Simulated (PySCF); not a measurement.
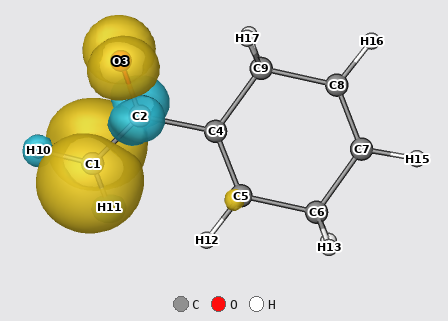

The picture shows: C₈H₉O (SMILES [CH2]C(=O)C1=CCC=CC1) (doublet). Isosurfaces of the spin density at +0.02 (yellow) and −0.02 e/Å³ (cyan), seen across its widest extent.

Geometry: GFN2-xTB.

These are results of UKS B3LYP, pcH-1 on C H O, non-relativistic, mean-field spin-orbit, GIAO (PySCF), not measurements.

```yaml
atoms:
  - { symbol: C, position_ang: [2.8471, 0.0327, -0.8056] }
  - { symbol: C, position_ang: [2.0255, -0.2089, 0.3141] }
  - { symbol: O, position_ang: [2.4838, -0.5877, 1.4013] }
  - { symbol: C, position_ang: [0.5493, -0.0889, 0.1346] }
  - { symbol: C, position_ang: [-0.0108, 0.7464, -0.7417] }
  - { symbol: C, position_ang: [-1.4824, 0.9617, -0.8579] }
  - { symbol: C, position_ang: [-2.2722, 0.1647, 0.1302] }
  - { symbol: C, position_ang: [-1.7233, -0.6710, 0.9956] }
  - { symbol: C, position_ang: [-0.2547, -0.9074, 1.0970] }
  - { symbol: H, position_ang: [3.9020, -0.1619, -0.7183] }
  - { symbol: H, position_ang: [2.4469, 0.2178, -1.7842] }
  - { symbol: H, position_ang: [0.5992, 1.3469, -1.4029] }
  - { symbol: H, position_ang: [-1.7074, 2.0289, -0.7354] }
  - { symbol: H, position_ang: [-1.7999, 0.7078, -1.8783] }
  - { symbol: H, position_ang: [-3.3428, 0.3121, 0.1037] }
  - { symbol: H, position_ang: [-2.3378, -1.2296, 1.6878] }
  - { symbol: H, position_ang: [0.1032, -0.6869, 2.1104] }
  - { symbol: H, position_ang: [-0.0345, -1.9704, 0.9379] }
```

Describe the spin distribution.

Answer. The unpaired spin (1 electron) lies mostly on C1 (about 0.6) and O3 (about 0.3), in electrons by Hirshfeld's partition.

Run time: the PySCF run behind this (18 atoms in its input) needed 2 min of wall time on one thread of Arm Neoverse V1, with a peak memory of 1.1 GiB. The host was shared, so the time is rough.
